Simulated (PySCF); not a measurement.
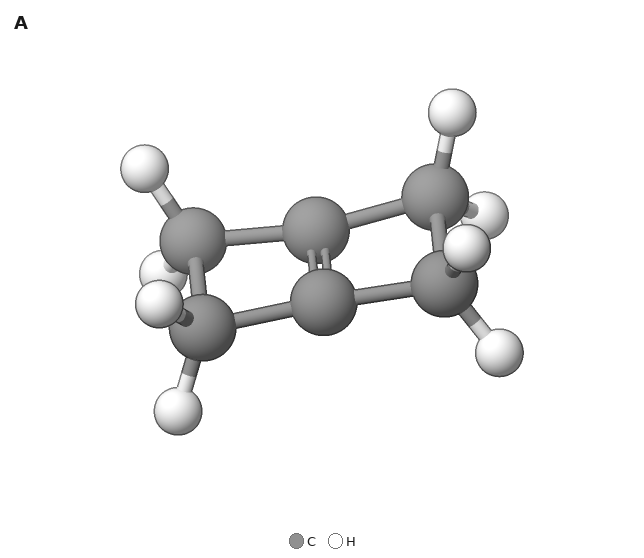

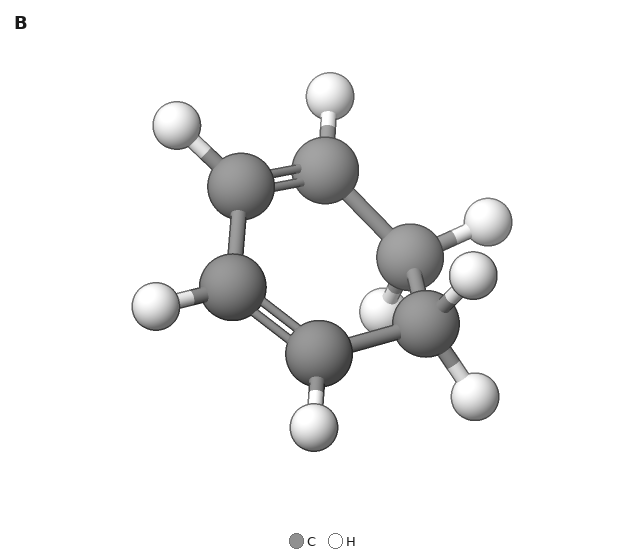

2 stationary structures of one formula. Geometries: PBE0-D3(BJ)/def2-SVP. Electronic energies: PBE0-D3(BJ)/def2-SVP (PySCF 2.14.0), without zero-point energy. No frequency run is at hand to confirm each as a minimum.

### Are they conformers, stereoisomers or constitutional isomers?

They are constitutional isomers of C6H8: A `C1CC2=C1CC2`, B `C1=CCCC=C1`.

### Which structure is the most stable?

B is lowest; A lies 62.5 kcal/mol above it.

Cost: of two timed runs behind this (PBE0-D3(BJ)/def2-SVP geometry optimisation; inputs of 14 atoms), the shorter took 35 s of wall time and the longer 1.9 min, on one thread of Arm Neoverse V1. The hosts were shared with other jobs.
